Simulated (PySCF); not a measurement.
**C3H4Cl, doublet, SMILES `C=[C]CCl`: what the electrons do**

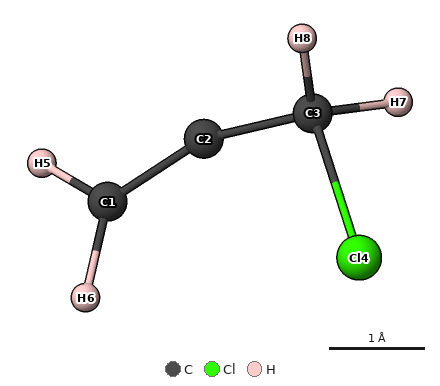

The molecule, with its atoms numbered as below. No frequency check shows the geometry to be a minimum.

Geometry (Å), atoms numbered from 1:

```
C1      -2.1144   -0.5420    0.0001
C2      -1.2343    0.3960    0.0001
C3       0.0204    0.9858   -0.0001
Cl4      1.4403   -0.3637    0.0001
H5      -3.1766   -0.3424    0.0009
H6      -1.8535   -1.5978   -0.0015
H7       0.2564    1.5420   -0.9032
H8       0.2573    1.5428    0.9018
```

## 1. Bonding charge

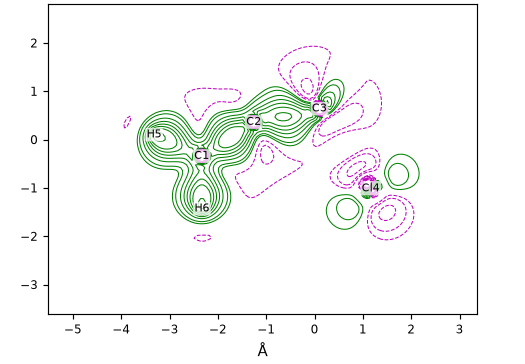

Deformation density (molecule less spherical, spin-averaged free atoms) in the plane of C1, C2, C3, Cl4, H5 and H6; contours at ±0.05 to ±0.8 e/Å³; solid green lines: gain, dashed magenta lines: loss.

Level of theory: ωB97X/def2-SVP (PySCF), at a geometry from GFN2-xTB. The stability of the open-shell solution wasn't checked. GFN2-xTB doesn't know the spin state, so this open-shell geometry is rough.

Question: How much density has each bond in this plane gained at its critical point, relative to the free atoms?

Answer: C1–C2: +0.71 e/Å³ at the bond critical point (bond length 1.29 Å, Mayer order 2.1). C1–H5: +0.70 e/Å³ at the bond critical point (bond length 1.08 Å, Mayer order 0.9). C1–H6: +0.68 e/Å³ at the bond critical point (bond length 1.09 Å, Mayer order 0.9). C2–C3: +0.62 e/Å³ at the bond critical point (bond length 1.39 Å, Mayer order 1.2). C3–Cl4: +0.04 e/Å³ at the bond critical point (bond length 1.96 Å, Mayer order 0.9). In all, 1.9 electrons gather in the regions of gain relative to the promolecule. A small or negative value marks a very polar bond, one between electron-rich atoms, whose free-atom densities already overlap strongly, a long bond to a heavier atom, or a closed-shell contact such as a hydrogen bond.

## 2. Bond critical points

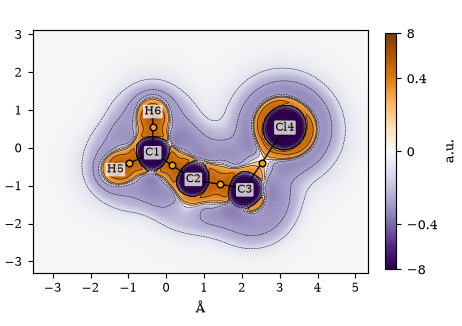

Negative Laplacian of the density (−∇²ρ) in the plane of C1, C2, C3, Cl4, H5 and H6 (orange positive, purple negative, colour scale in a.u., logarithmic beyond ±0.04), with bond paths and bond critical points (dots).

Question: Sort the bonds in the plane by the sign of ∇²ρ at their critical points.

Answer: Concentrated (∇²ρ < 0): C1–C2 (−0.98 a.u.); C2–C3 (−0.82 a.u.); C1–H5 (−1.06 a.u.); C1–H6 (−1.02 a.u.); C3–Cl4 (−0.02 a.u.). At none is it depleted.

Question: Where along C1–H6 does the critical point lie?

Answer: 0.69 Å from C1 and 0.40 Å from H6.

## 3. Local ionisation energy

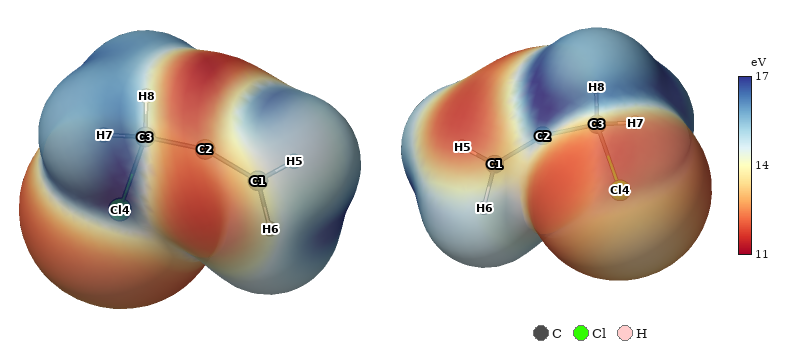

Average local ionisation energy on the surface of electron density 0.001 a.u. (back view left, front view right).

Question: Locate the minima of the map.

Answer: The lowest value is 11.5 eV, 2.0 Å from C2. Further minima include 11.7 eV, over C1, off the plane of its three bonds (2.1 Å), and at like points elsewhere; 12.0 eV, 2.1 Å from Cl4, and at like points elsewhere. For comparison, the highest occupied orbital lies at −8.7 eV.

## 4. Spin density

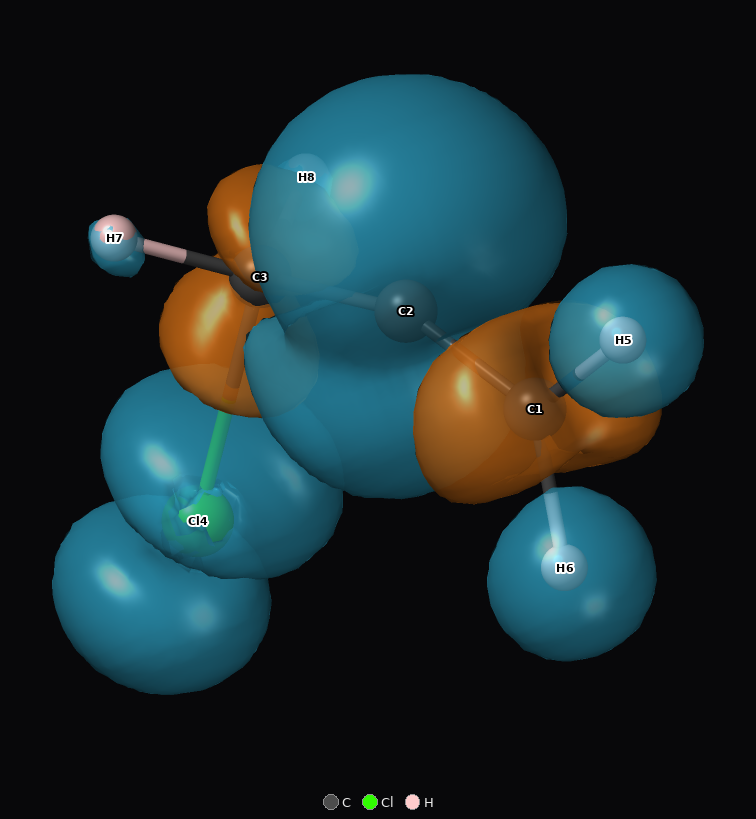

Spin density ρα − ρβ at ±0.02 e/Å³ (light blue: excess α, orange: excess β).

Question: Give the atomic spin populations that go with this picture.

Answer: Hirshfeld spin populations: C2 +0.64, Cl4 +0.21 and H6 +0.04. ⟨S²⟩ = 0.77, against 0.75 for a pure state. The picture also shows regions of β spin from spin polarisation; the Hirshfeld sums, whose atoms overlap, net them against the α spin of neighbours.

## 5. In an electric field

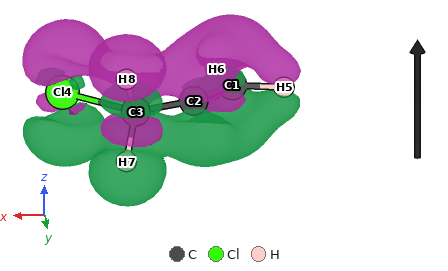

Change of the electron density in a uniform field of 0.10 V/Å along +z (arrow), surfaces at ±0.0005 e/Å³ (green: gain, purple: loss).

Method: PBE0/6-311+G**; geometry: GFN2-xTB; program: PySCF. The basis has diffuse s and p functions alone, which still leaves polarisabilities too small, most of all across bonds. The stability of the open-shell solution wasn't checked. GFN2-xTB doesn't know the spin state, so this open-shell geometry is rough.

The field was applied in both directions; the picture shows the one opposite to the script's first.

Question: What dipole is induced, and what polarisability does it imply?

Answer: The induced dipole is 0.17 D (along the field); α along this axis, from the fields in both directions, is 33 bohr³ (4.9 Å³).

## 6. Removing or adding an electron

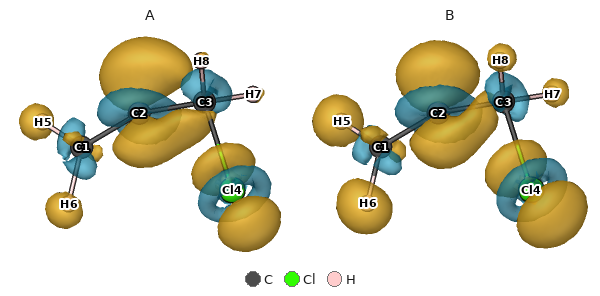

The two Fukui functions at ±0.04 e/Å³ (yellow positive, teal negative).

Method: B3LYP/6-31+G*; geometry: GFN2-xTB; program: PySCF. GFN2-xTB doesn't know the spin state, so this open-shell geometry is rough.

Question: Why do the two look alike?

Answer: The electron leaves from or enters the same singly occupied orbital. A is f⁺, B is f⁻. f⁻ (Hirshfeld-condensed) is largest on Cl4 (0.29) and C2 (0.25); the vertical ionisation energy is 8.79 eV (to the singlet cation, which needn't be its lowest state). f⁺ (Hirshfeld-condensed) is largest on Cl4 (0.30) and C2 (0.23); the vertical electron affinity is 1.29 eV (to the singlet anion, which needn't be its lowest state; the anion's highest orbital has positive energy, so this value and f⁺ depend on the basis).

Cost: 3 timed runs behind this (inputs of 8 atoms) took 8.9 to 22 s of wall time each, on one thread of Intel Xeon 6975P-C (Granite Rapids). The hosts were shared with other jobs.
